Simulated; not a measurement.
# Simulated STM of Cr monolayer on Mg(0001), started ferromagnetic, part 2 of 3

What would an STM show on Cr monolayer on Mg(0001), started ferromagnetic at several biases?

Plane-wave DFT, PBE, built-in PAW (the session's first sound run).

So far, work function, upper face (eV): step 2 (relaxation) 3.81.

In doubt: warnings of the run leave room for a lower electronic state, so energies may not be the lowest and differences between runs may mislead.

### Step 3. Band densities for the images

This step: plane-wave DFT, PBE, built-in PAW; Tersoff-Hamann images.

In the Tersoff-Hamann model the current follows the density of the states between the Fermi level and the bias, at the tip's place. That density is a faint tail, so the mesh is dense, empty bands are added and converged tightly, and narrow windows give the spectrum.

Input file input.yaml:

```yaml
crystal:
  lattice:
    - [6.42, 0.0, 0.0]
    - [1.605, 2.7799415461, 0.0]
    - [0.0, 0.0, 27.4038968511]
  atoms:
    - { symbol: Mg, position: [0.0, 0.0, 0.3101748648] }
    - { symbol: Mg, position: [0.5, 0.0, 0.3101748648] }
    - { symbol: Mg, position: [0.33333333, 0.66666667, 0.4052898046] }
    - { symbol: Mg, position: [0.83333333, 0.66666667, 0.4052898046] }
    - { symbol: Mg, position: [-7.53e-08, 7.53e-08, 0.5015110564] }
    - { symbol: Mg, position: [0.4999999247, 7.53e-08, 0.5015110564] }
    - { symbol: Mg, position: [0.3333331784, 0.6666668216, 0.5973410711] }
    - { symbol: Mg, position: [0.8333331784, 0.6666668216, 0.5973410711] }
    - { symbol: Cr, position: [-1.827e-07, 1.827e-07, 0.6808154738], spin: 3.0 }
    - { symbol: Cr, position: [0.4999998173, 1.827e-07, 0.6808154738], spin: 3.0 }
magnetization:
  spin_polarized: true
kpoints:
  mp_grid: { grid: [12, 24, 1] }
hamiltonian:
  xc: pbe
scf:
  occupations: { method: fermi_dirac, width: 0.05 }
  convergence: { dr2_threshold: 1.0e-09 }
  n_extra_bands: 22
efield:
  axis: 3
  dipole_correction: true
  ramp_position: 0.97
  ramp_width: 0.06
output:
  band_densities:
    - { e_range: [-0.1, 0] }
    - { e_range: [-0.5, 0] }
    - { e_range: [-1.0, 0] }
    - { e_range: [0, 0.1] }
    - { e_range: [0, 0.5] }
    - { e_range: [0, 1.0] }
    - { e_range: [-2.0, -1.8] }
    - { e_range: [-1.8, -1.6] }
    - { e_range: [-1.6, -1.4] }
    - { e_range: [-1.4, -1.2] }
    - { e_range: [-1.2, -1.0] }
    - { e_range: [-1.0, -0.8] }
    - { e_range: [-0.8, -0.6] }
    - { e_range: [-0.6, -0.4] }
    - { e_range: [-0.4, -0.2] }
    - { e_range: [-0.2, 0.0] }
    - { e_range: [0.0, 0.2] }
    - { e_range: [0.2, 0.4] }
    - { e_range: [0.4, 0.6] }
    - { e_range: [0.6, 0.8] }
    - { e_range: [0.8, 1.0] }
    - { e_range: [1.0, 1.2] }
    - { e_range: [1.2, 1.4] }
    - { e_range: [1.4, 1.6] }
    - { e_range: [1.6, 1.8] }
    - { e_range: [1.8, 2.0] }
  band_residual_tolerance: 0.0001
  dos: { projected: true, e_range: [-5, 4] }
  write_potential: true
  write_density: true
  volumetric_format: npy
```

Run with:

```
dft run input.yaml --threads 4 --pin off --max-ram 6144MiB --backend cpu --events-out ev --progress --plain --runs-dir out
```

Numbers of over 12 decimals in the logs are rounded to 6 here.

Log:

```text
[...]
Crystal: 10 atoms, lattice volume = 489.084 Å³
Basis set: ecut = 420 eV, 9587 PW (Γ)
Bands: 76, of which v1, the nominal top of the filled ones, is band 54 counted from 1 (53 counted from 0)
Symmetry: 4 space group operations
k-points: 85 of 288 (time reversal used)
[...]
Starting moments: Σ|m| = 6 μB on 2 of 10 sites
[...]
SCF iter   1: F=—  HF=-22141.700884 eV  |F-HF|=—  |Δ(HF+E_count)|=         —  Δρ=2.57e-2 (↑9.77e-3 ↓2.57e-2)  dr2=1.07e1  dr2_m=9.60e-1  M=7.588 μB ∫|m|=7.855 μB  β_m=1.00  ethr=3.10e-3  p=-0.000 e·Å  D=-7.46e-7 V/Å  ΔV_dip=0.00 eV  dr2_dipole=2.22e0  V_vac-E_F(+/−)=4.90/4.90 eV  ⟨swp⟩=12.3  Hψ=73673  notcnv=0  defer=339
[...]
SCF iter  14: F=-22141.098927 eV  HF=-22141.098927 eV  |F-HF|=1.06e-10  |Δ(HF+E_count)|=  4.00e-11  Δρ=3.25e-8 (↑3.25e-8 ↓1.74e-8)  dr2=1.12e-10  dr2_m=9.86e-13  M=9.023 μB ∫|m|=9.272 μB  ethr=1.00e-12  p=-0.009 e·Å  D=-3.29e-3 V/Å  ΔV_dip=0.09 eV  dr2_dipole=5.11e-11  V_vac-E_F(+/−)=3.83/3.74 eV  ⟨swp⟩=17.8  Hψ=59756  notcnv=0
SCF 1 converged in 14 iterations: F = -22141.098927 eV  dr2 = 1.12e-10
[...]
SCF converged after 14 iterations
Magnetization: 9.0229 μB (58.5114 up, 49.4886 down)
Absolute magnetization: 9.2725 μB (∫|ρ↑−ρ↓|, with the PAW one-centre terms)
[...]
Per-site moments (μB) at R_I (Å): [(0.00310773, 1.319268), (0.00310773, 1.319268), (0.0031781, 1.319268), (0.0031781, 1.319268), (0.00508082, 1.324125), (0.00508082, 1.324125), (-0.021544, 1.214423), (-0.021544, 1.214423), (3.968171, 1.214423), (3.968171, 1.214423)]
Free energy (F): -22141.098927 eV
[...]
Internal energy: -22141.049476 eV  (E = F + TS)
E sigma→0 (E₀):  -22141.074202 eV
Entropy (-TS):   -0.049451 eV (-4.945 meV/atom)
Fermi energy:    0.968576 eV
Dipole field:    D = -0.003288 V/Å  (p = -0.008886 e·Å, saw-weighted, corrected)
Work function:   Φ+ = 3.8270 eV   Φ− = 3.7370 eV
[...]
--- Band table (eV; the first three rows and the last of 170) ---
  k-point 0 ↑: bands = [... 50 lower, -0.4008, -0.2442, -0.2442, -0.0856, 0.0930, 0.2302, 0.3123, 0.3123, ... 18 higher]
  k-point 1 ↑: bands = [... 50 lower, -0.3842, -0.2574, -0.2285, -0.1215, 0.0766, 0.1212, 0.3085, 0.3525, ... 18 higher]
  k-point 2 ↑: bands = [... 50 lower, -0.3160, -0.2951, -0.1822, -0.0011, 0.0266, 0.0654, 0.1765, 0.2975, ... 18 higher]
  k-point 84 ↓: bands = [... 50 lower, 1.9215, 1.9215, 2.1296, 2.1296, 2.6010, 2.6010, 2.8654, 2.8654, ... 18 higher]
--- Band densities, each state counted as filled ---
  window                                       electrons  max residual (eV)  cut levels
  e_range: [-0.1, 0]                 0.291667 + 0.152778             2.8e-6           0
  e_range: [-0.5, 0]                 1.729167 + 1.267361             3.5e-6           0
  e_range: [-1, 0]                   4.989583 + 2.343750             3.5e-6           0
  e_range: [0, 0.1]                  0.333333 + 0.409722             7.1e-6           0
  e_range: [0, 0.5]                  1.461806 + 1.625000             1.1e-5           0
  e_range: [0, 1]                    2.500000 + 3.184028             3.4e-5           0
  e_range: [-2, -1.8]                0.899306 + 0.375000             2.2e-6           0
  e_range: [-1.8, -1.6]              0.947917 + 0.500000             1.5e-6           0
  e_range: [-1.6, -1.4]              1.586806 + 0.364583             1.3e-6           0
  e_range: [-1.4, -1.2]              1.934028 + 0.385417             1.2e-6           0
  e_range: [-1.2, -1]                1.302083 + 0.479167             1.2e-6           0
  e_range: [-1, -0.8]                1.677083 + 0.437500             2.7e-6           0
  e_range: [-0.8, -0.6]              1.208333 + 0.416667             3.2e-6           0
  e_range: [-0.6, -0.4]              0.666667 + 0.527778             3.2e-6           0
  e_range: [-0.4, -0.2]              0.760417 + 0.506944             3.5e-6           0
  e_range: [-0.2, 0]                 0.677083 + 0.454861             3.4e-6           0
  e_range: [0, 0.2]                  0.583333 + 0.722222             1.1e-5           0
  e_range: [0.2, 0.4]                0.381944 + 0.583333             1.1e-5           0
  e_range: [0.4, 0.6]                0.774306 + 0.788194             1.1e-5           0
  e_range: [0.6, 0.8]                0.291667 + 0.604167             1.6e-5           0
  e_range: [0.8, 1]                  0.468750 + 0.486111             3.4e-5           0
  e_range: [1, 1.2]                  0.524306 + 0.552083             2.7e-5           0
  e_range: [1.2, 1.4]                0.520833 + 1.274306             4.7e-5           0
  e_range: [1.4, 1.6]                0.666667 + 1.718750             4.8e-5           0
  e_range: [1.6, 1.8]                0.413194 + 0.944444             3.5e-5           0
  e_range: [1.8, 2]                  0.625000 + 0.881944             2.7e-5           0
```

The job ended after 8.3 min (4 threads of Arm Neoverse N1, shared host; peak memory 5.7 GiB).

The column dr2 measures how far the density is from self-consistency, as an energy; F and HF (Harris–Foulkes) agree once it is small.

Numbers from this step:

- energy at zero smearing: -22141.0742 eV
- total moment: 9.023 μB
- work function, upper face: 3.827 eV
- work function, lower face: 3.737 eV
- dipole along the normal: -0.008886 e·Å
- decay constant at -0.1 V: 1.035 Å⁻¹
- decay constant at -0.5 V: 1.006 Å⁻¹
- decay constant at -1 V: 1.033 Å⁻¹
- decay constant at +0.1 V: 0.9981 Å⁻¹
- decay constant at +0.5 V: 0.9977 Å⁻¹
- decay constant at +1 V: 1.001 Å⁻¹
- step between the vacuum levels: 0.09009 eV

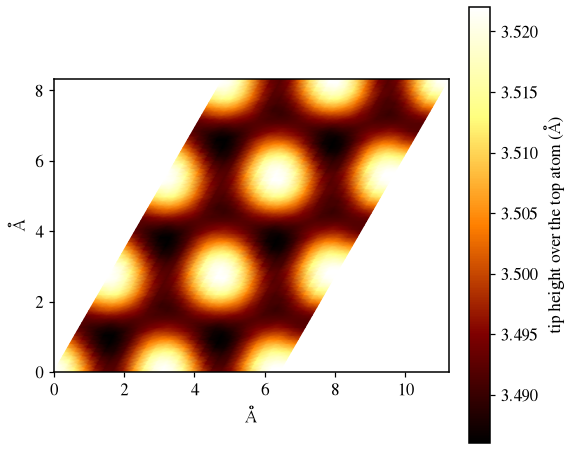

Tip height over the top atom over a1 and a2. Constant current at the density 1.855e-04 e/Å^3, sample bias +0.5 V. The cell is repeated, with its origin at the lower left corner.

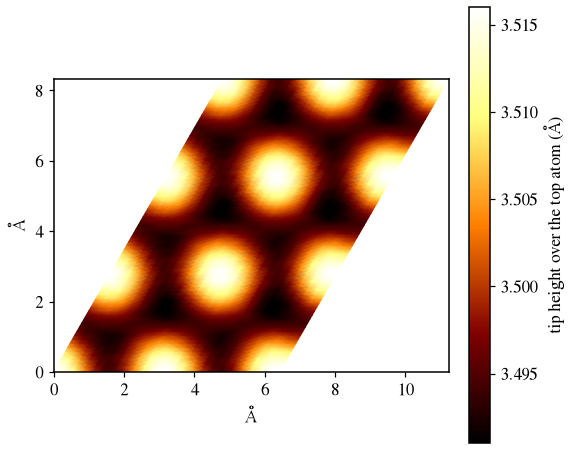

Tip height over the top atom over a1 and a2. Constant current at the density 3.213e-04 e/Å^3, sample bias +1 V. The cell is repeated, with its origin at the lower left corner.

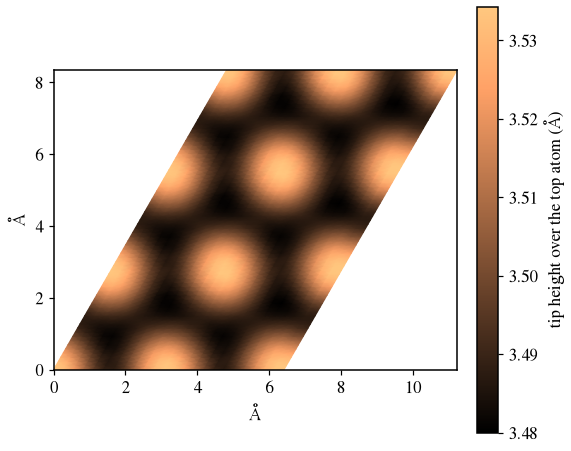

Tip height over the top atom over a1 and a2. Constant current at the density 2.232e-05 e/Å^3, sample bias -0.1 V, tip polarisation 0.4 along the up spin. The cell is repeated, with its origin at the lower left corner.

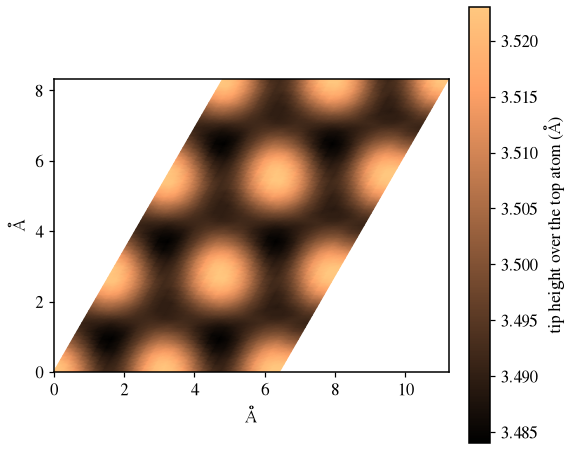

Tip height over the top atom over a1 and a2. Constant current at the density 1.649e-04 e/Å^3, sample bias -1 V. The cell is repeated, with its origin at the lower left corner.

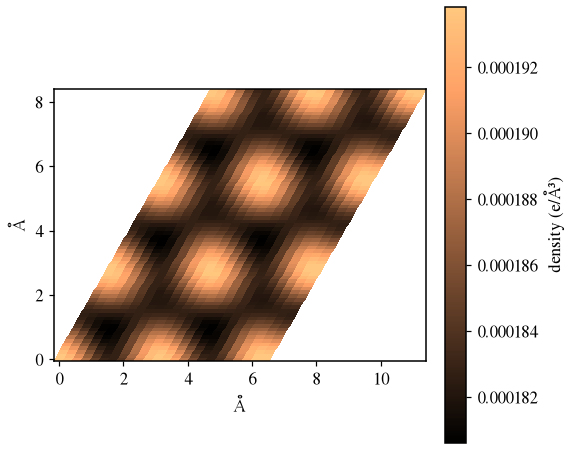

Density over a1 and a2. Constant height 3.5 Å over the top atom, sample bias +0.5 V. The cell is repeated, with its origin at the lower left corner.

Table of local density of states 4 A over the top atom by energy, zero at the Fermi level; values in e/(Å³ eV):

| energy (eV) | mean over the cell | over the first top atom | over the second top atom | over Cr (atom 9) |
| --- | --- | --- | --- | --- |
| -1.90 | 1.4e-5 | 1.2e-5 | 1.2e-5 | 1.2e-5 |
| -1.70 | 1.9e-5 | 1.7e-5 | 1.7e-5 | 1.7e-5 |
| -1.50 | 3.5e-5 | 3.3e-5 | 3.3e-5 | 3.3e-5 |
| -1.30 | 1.4e-4 | 1.4e-4 | 1.4e-4 | 1.4e-4 |
| -1.10 | 2.3e-5 | 2.3e-5 | 2.3e-5 | 2.3e-5 |
| -0.90 | 4.5e-5 | 4.5e-5 | 4.5e-5 | 4.5e-5 |
| -0.70 | 2.3e-5 | 2.3e-5 | 2.3e-5 | 2.3e-5 |
| -0.50 | 6.5e-5 | 6.8e-5 | 6.8e-5 | 6.8e-5 |
| -0.30 | 8.8e-5 | 9.1e-5 | 9.1e-5 | 9.1e-5 |
| -0.10 | 7.5e-5 | 7.7e-5 | 7.7e-5 | 7.7e-5 |
| -0.05 | 7.5e-5 | 7.6e-5 | 7.6e-5 | 7.6e-5 |
| 0.05 | 1.5e-4 | 1.5e-4 | 1.5e-4 | 1.5e-4 |
| 0.10 | 1.1e-4 | 1.1e-4 | 1.1e-4 | 1.1e-4 |
| 0.30 | 1.4e-4 | 1.4e-4 | 1.4e-4 | 1.4e-4 |
| 0.50 | 1.5e-4 | 1.5e-4 | 1.5e-4 | 1.5e-4 |
| 0.70 | 1.0e-4 | 1.0e-4 | 1.0e-4 | 1.0e-4 |
| 0.90 | 9.5e-5 | 9.7e-5 | 9.7e-5 | 9.7e-5 |
| 1.10 | 8.0e-5 | 8.3e-5 | 8.3e-5 | 8.3e-5 |
| 1.30 | 8.6e-4 | 8.5e-4 | 8.5e-4 | 8.5e-4 |
| 1.50 | 0.00113 | 0.00110 | 0.00110 | 0.00110 |
| 1.70 | 3.5e-4 | 3.5e-4 | 3.5e-4 | 3.5e-4 |
| 1.90 | 2.6e-4 | 2.7e-4 | 2.7e-4 | 2.7e-4 |

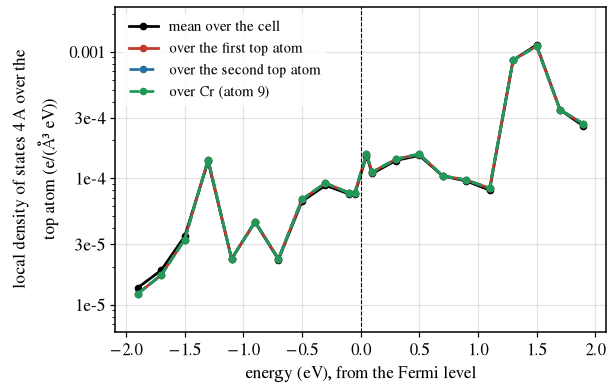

Local density of states 4 A over the top atom, plotted against energy.

Table of spin polarisation of the vacuum states at 4 A by energy, zero at the Fermi level:

| energy (eV) | mean over the cell | over the first top atom | over the second top atom | over Cr (atom 9) |
| --- | --- | --- | --- | --- |
| -1.90 | 0.116 | 0.00870 | 0.00956 | 0.00870 |
| -1.70 | 0.190 | 0.113 | 0.114 | 0.113 |
| -1.50 | 0.644 | 0.622 | 0.622 | 0.622 |
| -1.30 | 0.894 | 0.897 | 0.897 | 0.897 |
| -1.10 | 0.323 | 0.319 | 0.319 | 0.319 |
| -0.90 | 0.581 | 0.587 | 0.587 | 0.587 |
| -0.70 | 0.373 | 0.384 | 0.384 | 0.384 |
| -0.50 | 0.151 | 0.185 | 0.185 | 0.185 |
| -0.30 | 0.405 | 0.435 | 0.435 | 0.435 |
| -0.10 | 0.0806 | 0.113 | 0.113 | 0.113 |
| -0.05 | 0.224 | 0.267 | 0.267 | 0.267 |
| 0.05 | 0.204 | 0.235 | 0.235 | 0.235 |
| 0.10 | 0.254 | 0.279 | 0.279 | 0.279 |
| 0.30 | 0.377 | 0.407 | 0.407 | 0.407 |
| 0.50 | 0.352 | 0.392 | 0.392 | 0.392 |
| 0.70 | 0.0257 | 0.0739 | 0.0736 | 0.0739 |
| 0.90 | 0.513 | 0.559 | 0.559 | 0.559 |
| 1.10 | 0.722 | 0.761 | 0.761 | 0.761 |
| 1.30 | -0.648 | -0.632 | -0.632 | -0.632 |
| 1.50 | -0.615 | -0.593 | -0.594 | -0.593 |
| 1.70 | -0.243 | -0.224 | -0.224 | -0.224 |
| 1.90 | 0.623 | 0.609 | 0.609 | 0.609 |

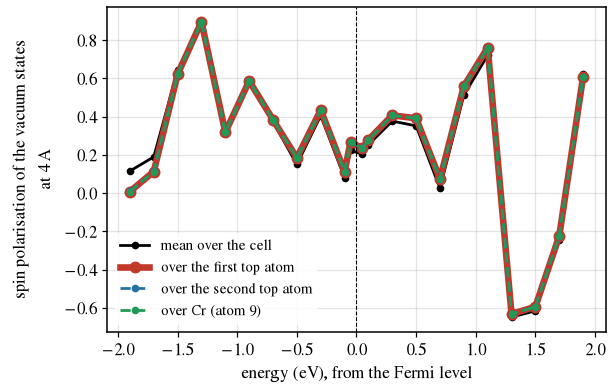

Spin polarisation of the vacuum states at 4 A, plotted against energy.

States from -0.1 to 0 eV. Planar mean of the window's density against height over the top atom:

| height over the top atom (Å) | planar mean of the window's density (e/Å³) |
| --- | --- |
| 1.50 | 9.0e-4 |
| 1.75 | 6.0e-4 |
| 2.00 | 3.9e-4 |
| 2.25 | 2.4e-4 |
| 2.50 | 1.5e-4 |
| 2.75 | 9.3e-5 |
| 3.00 | 5.7e-5 |
| 3.25 | 3.5e-5 |
| 3.50 | 2.1e-5 |
| 3.75 | 1.2e-5 |
| 4.00 | 7.5e-6 |
| 4.25 | 4.4e-6 |
| 4.50 | 2.6e-6 |
| 4.75 | 1.5e-6 |
| 5.00 | 9.1e-7 |
| 5.25 | 5.3e-7 |
| 5.50 | 3.1e-7 |
| 5.75 | 1.8e-7 |
| 6.00 | 1.1e-7 |
| 6.25 | 6.2e-8 |
| 6.50 | 3.6e-8 |
| 6.75 | 2.1e-8 |
| 7.00 | 1.2e-8 |

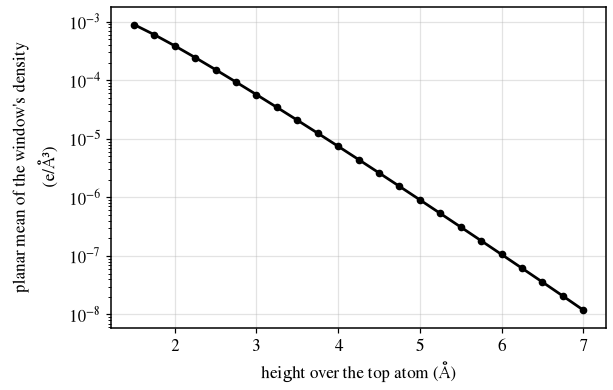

Planar mean of the window's density, plotted against height over the top atom.

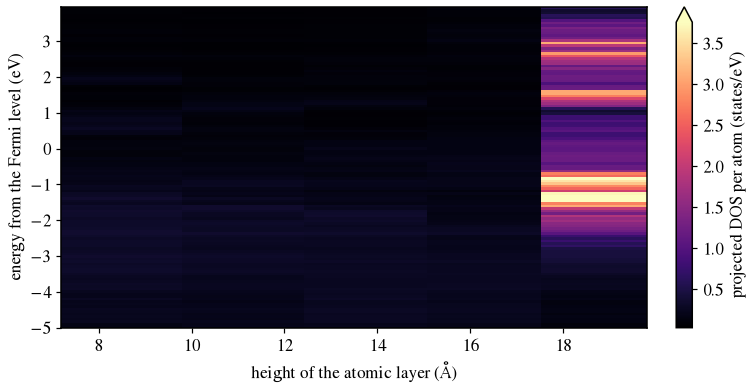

Projected DOS per atom over height of the atomic layer and energy from the Fermi level. Layers: Mg2 Mg2 Mg2 Mg2 Cr2 from below.

Site moment by atom:

| atom | site moment (μB) |
| --- | --- |
| Mg1 | 0.00 |
| Mg2 | 0.00 |
| Mg3 | 0.00 |
| Mg4 | 0.00 |
| Mg5 | 0.01 |
| Mg6 | 0.01 |
| Mg7 | -0.02 |
| Mg8 | -0.02 |
| Cr9 | 3.97 |
| Cr10 | 3.97 |

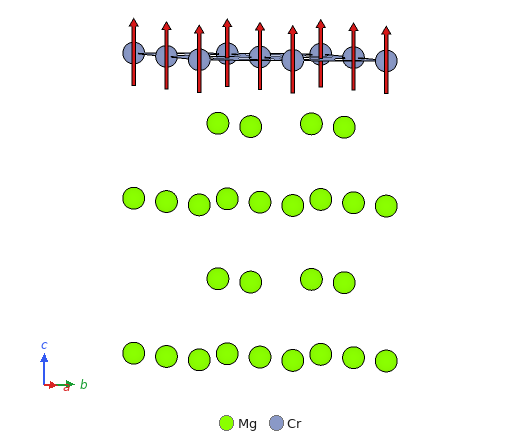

Site moment as arrows, the longest 3.97 μB. Up and down stand for the sign. Arrows give size and sign along the axis of quantisation, drawn up and down the page. 1×2×1 cells are drawn. Some periodic images of atoms are drawn too.

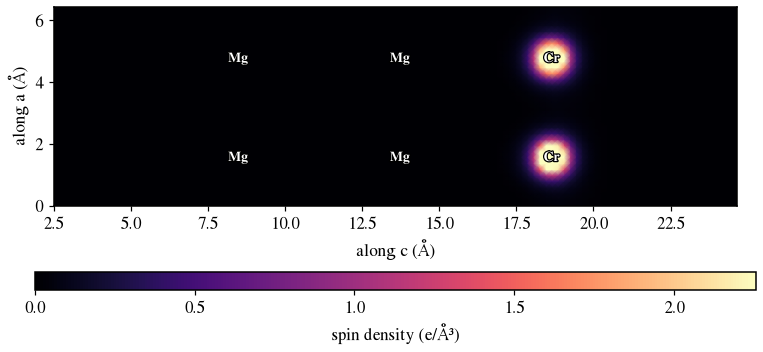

Spin density in the ca plane at fractional y = 0.000, with atoms of Mg and Cr within 0.2 Å of it. The map starts off the cell's origin, so that atoms lie inside it. The far vacuum is left out of the map.

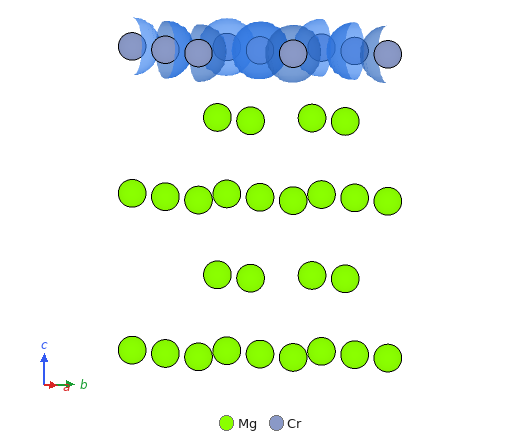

Surface of spin density = 0.23 e/Å³, which holds about 70 % of the integral of its size. 1×2×1 cells are drawn.

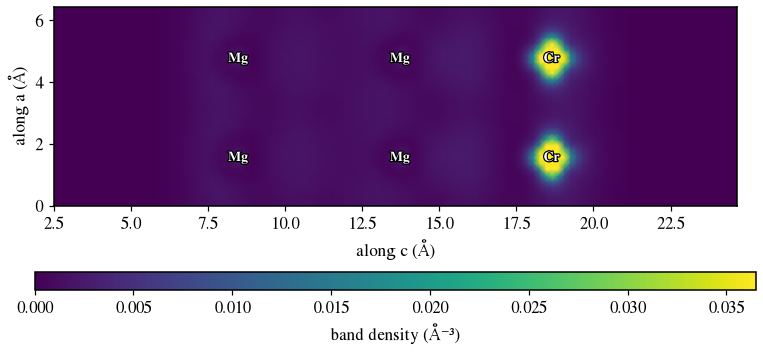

Band density in the ca plane at fractional y = 0.000, with atoms of Mg and Cr within 0.2 Å of it. The map starts off the cell's origin, so that atoms lie inside it. The far vacuum is left out of the map.

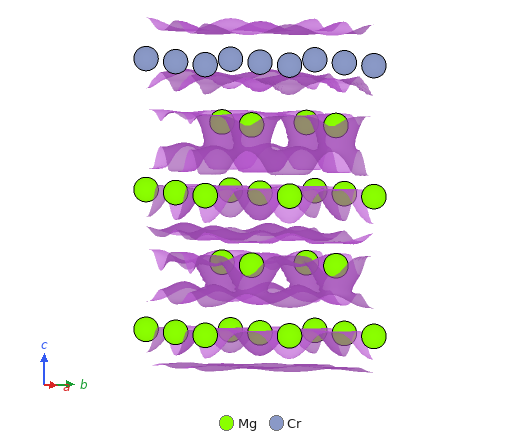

Surface of band density = 0.0013 Å⁻³, which holds about 70 % of the integral of its size. 1×2×1 cells are drawn.

(Part 2 of 3 ends here.)

[Logs are printed without paths, hosts, clocks, repeated set-up lines and the standing remarks that a program may print on its own settings, such as how far it seeks lower states.]

[Hosts, paths, dates, database ids (printed as entryN), source tags and the programs' standing remarks are cut or masked in the printed files.]
